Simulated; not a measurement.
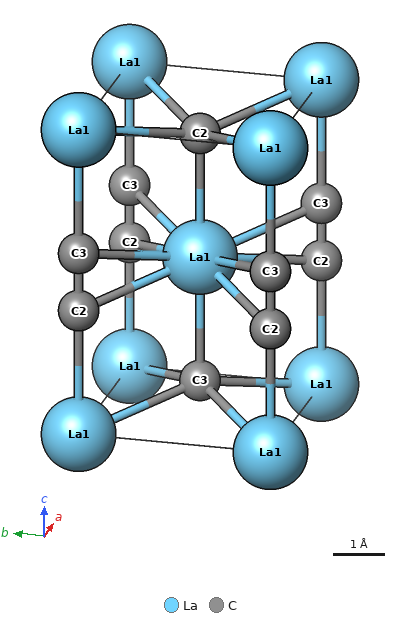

Figure 1. The starting structure (ball-and-stick view of the cell 2 times as large as that of the calculation, set on its symmetry axes, seen at an oblique angle; atoms are numbered from 1 in the order of the input).

## Geometry relaxation, with input and output: LaC$_{2}$ (part 1 of 2)

- system: LaC$_{2}$ (I4/mmm, 3 atoms in the cell)
- method: DFT PBE, scalar-relativistic, plane waves, PAW, no spin polarisation

Figures and captions count atoms from 1; the log counts them from 0 in places.

## Input
```yaml
crystal:
  lattice:
    - [-1.9791042372, 1.9791042372, 3.245934456]
    - [1.9791042372, -1.9791042372, 3.245934456]
    - [1.9791042372, 1.9791042372, -3.245934456]
  atoms:
    - { symbol: La, position: [0.0, 0.0, 0.0] }
    - { symbol: C, position: [0.406, 0.406, 0.0] }
    - { symbol: C, position: [0.594, 0.594, 0.0] }
basis:
  ecutwfc: 420
  ecutrho_ratio: 4
kpoints:
  mp_grid: { grid: [8, 8, 8] }
hamiltonian:
  xc: pbe
scf:
  occupations: { method: gaussian, width: 0.05 }
output:
  forces: true
  stress: true
  eigenvalues: true
relax:
  f_tol: 0.015
  max_steps: 40
  cell: { stress_tol: 0.15, fix: [volume] }
```

Command:
```bash
dft run input.yaml --threads 4 --pin off --max-ram 6144MiB --backend cpu --events-out ev --progress --plain --runs-dir out
```

## What the program printed
```
Engine: dft, x86_64-unknown-linux-gnu
Pseudopotentials: kind: paw
Pseudopotential: La, paw, valence charge 11, recommended cutoff 420 eV (normal), La.paw
Pseudopotential: C, paw, valence charge 4, recommended cutoff 420 eV (normal), C.paw
Functional definition: PBE
  parameter kappa = 0.804
  parameter beta = 0.06672455060314922
  exchange = pbe_x(kappa = kappa, mu = beta*pi^2/3)
  correlation = pbe_c(beta = beta)
Crystal: 3 atoms, lattice volume = 50.855 Å³
Basis set: ecut = 420 eV, 991 PW (Γ), exchange–correlation on 60×60×60 points (8 copies of the dense FFT grid, shifted against one another)
Bands: 14, of which v1, the nominal top of the filled ones, is band 10 counted from 1 (9 counted from 0)
Symmetry: 16 space group operations
Space group: I4/mmm (ITA 139), of the structure as read, at distance tolerance 3.7e-5 Å
k-points: 59 of 512
Non-local potential: La, projectors of the file, l = 0: 3, l = 1: 2, l = 2: 2, l = 3: 3
Non-local potential: C, projectors of the file, l = 0: 2, l = 1: 2, l = 2: 1
PAW form: soft (Blöchl's): semilocal exchange-correlation on the pseudo side does not see the compensation charge
PAW one-centre angular grid: La, 590 points (default); XC on 64 Gauss nodes
PAW one-centre angular grid: C, 110 points (default); XC on 64 Gauss nodes
Initial density: superposition of atomic densities (neutral atoms: chi_scale 0, normalization atom), corrected by the library's trained network
Initial wavefunctions: pseudopotential atomic-orbital guess
Functional: x = pbe(κ = 0.804, μ = 0.2195149727645171), c = pbe(β = 0.06672455060314922)
SCF iter   1: F=—  HF=-6752.279497 eV  |F-HF|=—  |Δ(HF+E_count)|=         —  Δρ=3.09e-3  dr2=9.07e-3  ethr=1.77e-3  ⟨swp⟩=4.3  Hψ=3963  notcnv=0
preconditioner: auto → Kerker (q_TF=auto, 2.315 Å⁻¹)  [metal: Δε(μ)=0.030 eV  Ē_g=11.479 eV  σ=0.050 eV  W_gap=0.33  n_scr=14 (ndim 8)  ℏωp=21.5 eV  f_vac=0.000  D(μ)=1.35/eV (n_scr^D=10)]
SCF iter   2: F=—  HF=-6752.280241 eV  |F-HF|=—  |Δ(HF+E_count)|=   7.44e-4  Δρ=1.53e-3  dr2=1.97e-3  ethr=4.77e-5  ⟨swp⟩=2.7  Hψ=1907  notcnv=0  defer=25
SCF iter   3: F=—  HF=-6752.281022 eV  |F-HF|=—  |Δ(HF+E_count)|=   7.81e-4  Δρ=5.45e-4  dr2=2.03e-4  ethr=1.04e-5  ⟨swp⟩=2.0  Hψ=1171  notcnv=0  defer=25
SCF iter   4: F=—  HF=-6752.281045 eV  |F-HF|=—  |Δ(HF+E_count)|=   2.30e-5  Δρ=1.13e-4  dr2=7.71e-6  ethr=1.07e-6  ⟨swp⟩=2.4  Hψ=1265  notcnv=0  defer=25
SCF iter   5: F=—  HF=-6752.281045 eV  |F-HF|=—  |Δ(HF+E_count)|=   2.57e-7  Δρ=3.05e-5  dr2=6.16e-7  ethr=4.06e-8  ⟨swp⟩=2.6  Hψ=1359  notcnv=0  defer=25
SCF iter   6: F=-6752.281046 eV  HF=-6752.281046 eV  |F-HF|=1.20e-8  |Δ(HF+E_count)|=   2.57e-7  Δρ=7.35e-6  dr2=3.37e-8  ethr=5.26e-10  ⟨swp⟩=7.4  Hψ=4246  notcnv=0
SCF 1 converged in 6 iterations: F = -6752.281046 eV  dr2 = 3.37e-8
  greatest PAW one-centre occupation: 0.972 electrons in one spin orbital (limit 2), on the La atom at site 0 (counted from 0), in its partial waves of l = 0
relax step   1: F+E_penalty+E_count = -6752.28104564 eV  Δ(F+E_penalty+E_count) = +0.000e0 eV  max|allowed force component| = 5.470e0 eV/Å  Δτ_max = 0.0000 Å  P = +7.588 GPa  Ω = 50.855 Å³  fix = [volume]  reactions: volume +7.588 GPa  (6 SCF iters, dr2 threshold 1.00e-7 eV, accepted)
Basis set: ecut = 420 eV, 1007 PW (Γ), exchange–correlation on 60×60×60 points (8 copies of the dense FFT grid, shifted against one another)
Initial density: handed on by an earlier stage of this run
Initial wavefunctions: those handed on with the density
iter 1 solved again at ethr=3.73e-4 eV; its pass at ethr=3.10e-3 eV (dr2=7.08e-2 eV) is discarded
SCF iter   1: F=—  HF=-6752.479573 eV  |F-HF|=—  |Δ(HF+E_count)|=         —  Δρ=1.23e-2  dr2=6.98e-2  ethr=3.73e-4  ⟨swp⟩=1.1  Hψ=7505  notcnv=0
preconditioner: auto → Kerker (q_TF=auto, 2.315 Å⁻¹)  [metal: Δε(μ)=0.039 eV  Ē_g=11.226 eV  σ=0.050 eV  W_gap=0.42  n_scr=14 (ndim 8)  ℏωp=21.5 eV  f_vac=0.000  D(μ)=0.89/eV (n_scr^D=0)]
SCF iter   2: F=—  HF=-6752.461519 eV  |F-HF|=—  |Δ(HF+E_count)|=   1.81e-2  Δρ=5.46e-3  dr2=1.06e-2  ethr=3.67e-4  ⟨swp⟩=2.2  Hψ=1322  notcnv=0
SCF iter   3: F=—  HF=-6752.457786 eV  |F-HF|=—  |Δ(HF+E_count)|=   3.73e-3  Δρ=8.10e-4  dr2=1.98e-4  ethr=5.59e-5  ⟨swp⟩=2.2  Hψ=1429  notcnv=0
SCF iter   4: F=—  HF=-6752.457722 eV  |F-HF|=—  |Δ(HF+E_count)|=   6.38e-5  Δρ=1.51e-4  dr2=1.43e-5  ethr=1.04e-6  ⟨swp⟩=2.3  Hψ=1228  notcnv=0
SCF iter   5: F=—  HF=-6752.457720 eV  |F-HF|=—  |Δ(HF+E_count)|=   1.85e-6  Δρ=2.92e-5  dr2=5.37e-7  ethr=7.50e-8  ⟨swp⟩=2.7  Hψ=1381  notcnv=0
SCF iter   6: F=-6752.457720 eV  HF=-6752.457720 eV  |F-HF|=7.30e-9  |Δ(HF+E_count)|=   4.68e-8  Δρ=5.69e-6  dr2=1.63e-8  ethr=1.58e-9  ⟨swp⟩=6.4  Hψ=4265  notcnv=0
SCF 2 converged in 6 iterations: F = -6752.457720 eV  dr2 = 1.63e-8
relax step   2: F+E_penalty+E_count = -6752.45772045 eV  Δ(F+E_penalty+E_count) = -1.767e-1 eV  max|allowed force component| = 1.179e0 eV/Å  Δτ_max = 0.0174 Å  P = +1.931 GPa  Ω = 50.855 Å³  energy of the carried Pulay correction = -1.120e-17 eV  fix = [volume]  reactions: volume +1.931 GPa  (6 SCF iters, dr2 threshold 3.00e-7 eV, accepted)
iter 1 solved again at ethr=1.04e-4 eV; its pass at ethr=3.10e-3 eV (dr2=1.97e-2 eV) is discarded
SCF iter   1: F=—  HF=-6752.468549 eV  |F-HF|=—  |Δ(HF+E_count)|=         —  Δρ=5.54e-3  dr2=1.92e-2  ethr=1.04e-4  ⟨swp⟩=1.1  Hψ=7499  notcnv=0
preconditioner: auto → Kerker (q_TF=auto, 2.315 Å⁻¹)  [metal: Δε(μ)=0.014 eV  Ē_g=11.260 eV  σ=0.050 eV  W_gap=0.16  n_scr=14 (ndim 8)  ℏωp=21.5 eV  f_vac=0.000  D(μ)=1.03/eV (n_scr^D=8)]
SCF iter   2: F=—  HF=-6752.463933 eV  |F-HF|=—  |Δ(HF+E_count)|=   4.62e-3  Δρ=2.68e-3  dr2=4.48e-3  ethr=1.01e-4  ⟨swp⟩=2.2  Hψ=1317  notcnv=0
SCF iter   3: F=—  HF=-6752.462429 eV  |F-HF|=—  |Δ(HF+E_count)|=   1.50e-3  Δρ=5.76e-4  dr2=2.69e-4  ethr=2.36e-5  ⟨swp⟩=2.0  Hψ=1077  notcnv=0
SCF iter   4: F=—  HF=-6752.462357 eV  |F-HF|=—  |Δ(HF+E_count)|=   7.19e-5  Δρ=1.62e-4  dr2=1.69e-5  ethr=1.42e-6  ⟨swp⟩=2.1  Hψ=1108  notcnv=0
SCF iter   5: F=—  HF=-6752.462358 eV  |F-HF|=—  |Δ(HF+E_count)|=   7.67e-7  Δρ=3.11e-5  dr2=4.67e-7  ethr=8.88e-8  ⟨swp⟩=2.3  Hψ=1389  notcnv=0
SCF iter   6: F=-6752.462358 eV  HF=-6752.462358 eV  |F-HF|=4.03e-9  |Δ(HF+E_count)|=   3.56e-7  Δρ=6.62e-6  dr2=3.01e-8  ethr=1.58e-9  ⟨swp⟩=6.0  Hψ=4291  notcnv=0
SCF 3 converged in 6 iterations: F = -6752.462358 eV  dr2 = 3.01e-8
relax step   3: F+E_penalty+E_count = -6752.46235812 eV  Δ(F+E_penalty+E_count) = -4.638e-3 eV  max|allowed force component| = 1.399e-1 eV/Å  Δτ_max = 0.0200 Å  P = +1.403 GPa  Ω = 50.855 Å³  energy of the carried Pulay correction = +2.687e-15 eV  fix = [volume]  reactions: volume +1.403 GPa  (6 SCF iters, dr2 threshold 3.00e-7 eV, accepted)
iter 1 solved again at ethr=1.32e-5 eV; its pass at ethr=3.10e-3 eV (dr2=2.51e-3 eV) is discarded
SCF iter   1: F=—  HF=-6752.472093 eV  |F-HF|=—  |Δ(HF+E_count)|=         —  Δρ=2.09e-3  dr2=2.53e-3  ethr=1.32e-5  ⟨swp⟩=1.4  Hψ=7456  notcnv=0
preconditioner: auto → none  [insulator: Δε(μ)=0.064 eV  Ē_g=11.309 eV  σ=0.050 eV  W_gap=0.60  n_scr=14 (ndim 8)  ℏωp=21.5 eV  f_vac=0.000  D(μ)=0.89/eV (n_scr^D=0)  ε∞_Penn≈4.6]
SCF iter   2: F=—  HF=-6752.471316 eV  |F-HF|=—  |Δ(HF+E_count)|=   7.76e-4  Δρ=9.17e-4  dr2=3.56e-4  ethr=1.32e-5  ⟨swp⟩=2.2  Hψ=1335  notcnv=0
SCF iter   3: F=—  HF=-6752.471259 eV  |F-HF|=—  |Δ(HF+E_count)|=   5.75e-5  Δρ=4.90e-4  dr2=9.82e-5  ethr=1.87e-6  ⟨swp⟩=2.0  Hψ=1232  notcnv=0
SCF iter   4: F=—  HF=-6752.471236 eV  |F-HF|=—  |Δ(HF+E_count)|=   2.26e-5  Δρ=1.54e-4  dr2=4.08e-6  ethr=5.17e-7  ⟨swp⟩=2.0  Hψ=1092  notcnv=0
SCF iter   5: F=-6752.471236 eV  HF=-6752.471236 eV  |F-HF|=1.55e-8  |Δ(HF+E_count)|=   2.62e-7  Δρ=1.55e-5  dr2=3.67e-8  ethr=1.58e-9  ⟨swp⟩=4.3  Hψ=4595  notcnv=0
SCF 4 converged in 5 iterations: F = -6752.471236 eV  dr2 = 3.67e-8
relax step   4: F+E_penalty+E_count = -6752.47123622 eV  Δ(F+E_penalty+E_count) = -8.878e-3 eV  max|allowed force component| = 4.759e-2 eV/Å  Δτ_max = 0.0076 Å  P = +0.898 GPa  Ω = 50.855 Å³  energy of the carried Pulay correction = -1.120e-17 eV  fix = [volume]  reactions: volume +0.898 GPa  (5 SCF iters, dr2 threshold 3.00e-7 eV, accepted)
iter 1 solved again at ethr=9.01e-8 eV; its pass at ethr=3.10e-3 eV (dr2=1.71e-5 eV) is discarded
SCF iter   1: F=—  HF=-6752.471264 eV  |F-HF|=—  |Δ(HF+E_count)|=         —  Δρ=1.83e-4  dr2=1.85e-5  ethr=9.01e-8  ⟨swp⟩=2.0  Hψ=6427  notcnv=0
preconditioner: auto → none  [insulator: Δε(μ)=0.064 eV  Ē_g=11.290 eV  σ=0.050 eV  W_gap=0.56  n_scr=14 (ndim 8)  ℏωp=21.5 eV  f_vac=0.000  D(μ)=0.82/eV (n_scr^D=0)  ε∞_Penn≈4.6]
SCF iter   2: F=—  HF=-6752.471256 eV  |F-HF|=—  |Δ(HF+E_count)|=   8.12e-6  Δρ=7.70e-5  dr2=4.35e-6  ethr=9.01e-8  ⟨swp⟩=2.0  Hψ=1151  notcnv=0
SCF iter   3: F=—  HF=-6752.471255 eV  |F-HF|=—  |Δ(HF+E_count)|=   1.09e-6  Δρ=3.27e-5  dr2=2.41e-7  ethr=2.29e-8  ⟨swp⟩=2.0  Hψ=1093  notcnv=0
SCF iter   4: F=-6752.471255 eV  HF=-6752.471255 eV  |F-HF|=3.42e-9  |Δ(HF+E_count)|=   2.14e-8  Δρ=9.29e-6  dr2=1.49e-8  ethr=7.45e-10  ⟨swp⟩=5.5  Hψ=3962  notcnv=0
SCF 5 converged in 4 iterations: F = -6752.471255 eV  dr2 = 1.49e-8
relax step   5: F+E_penalty+E_count = -6752.47125472 eV  Δ(F+E_penalty+E_count) = -1.849e-5 eV  max|allowed force component| = 6.768e-3 eV/Å  Δτ_max = 0.0005 Å  P = +0.836 GPa  Ω = 50.855 Å³  fix = [volume]  reactions: volume +0.836 GPa  (4 SCF iters, dr2 threshold 1.42e-7 eV, accepted)
Initial wavefunctions: pseudopotential atomic-orbital guess (no wavefunctions were taken with the density)
iter 1 solved again at ethr=1.55e-7 eV; its pass at ethr=3.10e-3 eV (dr2=2.94e-5 eV) is discarded
SCF iter   1: F=—  HF=-6752.471249 eV  |F-HF|=—  |Δ(HF+E_count)|=         —  Δρ=3.79e-5  dr2=7.80e-8  ethr=1.55e-7  ⟨swp⟩=4.0  Hψ=6626  notcnv=0
preconditioner: auto → none  [insulator: Δε(μ)=0.064 eV  Ē_g=11.291 eV  σ=0.050 eV  W_gap=0.56  n_scr=14 (ndim 8)  ℏωp=21.5 eV  f_vac=0.000  D(μ)=0.81/eV (n_scr^D=0)  ε∞_Penn≈4.6]
SCF iter   2: F=—  HF=-6752.471247 eV  |F-HF|=—  |Δ(HF+E_count)|=   2.53e-6  Δρ=1.91e-5  dr2=1.91e-8  ethr=4.10e-10  ⟨swp⟩=2.6  Hψ=1341  notcnv=0
SCF iter   3: F=—  HF=-6752.471247 eV  |F-HF|=—  |Δ(HF+E_count)|=   1.50e-7  Δρ=1.01e-6  dr2=7.44e-10  ethr=1.00e-10  ⟨swp⟩=2.0  Hψ=1209  notcnv=0
SCF iter   4: F=-6752.471247 eV  HF=-6752.471247 eV  |F-HF|=1.64e-11  |Δ(HF+E_count)|=  1.34e-10  Δρ=4.71e-7  dr2=8.09e-11  ethr=1.42e-12  ⟨swp⟩=5.2  Hψ=3291  notcnv=0
SCF 6 converged in 4 iterations: F = -6752.471247 eV  dr2 = 8.09e-11
relax step   6: F+E_penalty+E_count = -6752.47124675 eV  Δ(F+E_penalty+E_count) = +7.968e-6 eV  max|allowed force component| = 7.652e-3 eV/Å  Δτ_max = 0.0000 Å  P = +0.819 GPa  Ω = 50.855 Å³  fix = [volume]  reactions: volume +0.819 GPa  stress off target by 1.89e-2 GPa on what of the cell is left free  SCF on the basis re-selected at this cell (its energy is not comparable with the rows above)  (4 SCF iters)
```

Cost: the PBE fixed-volume relaxation behind this (3 atoms in its input) took 9.2 s (wall time) on 4 threads of AMD EPYC 7R43 (Zen 3), with a peak memory of 0.44 GiB. The host was shared with other jobs. The program was a development build.
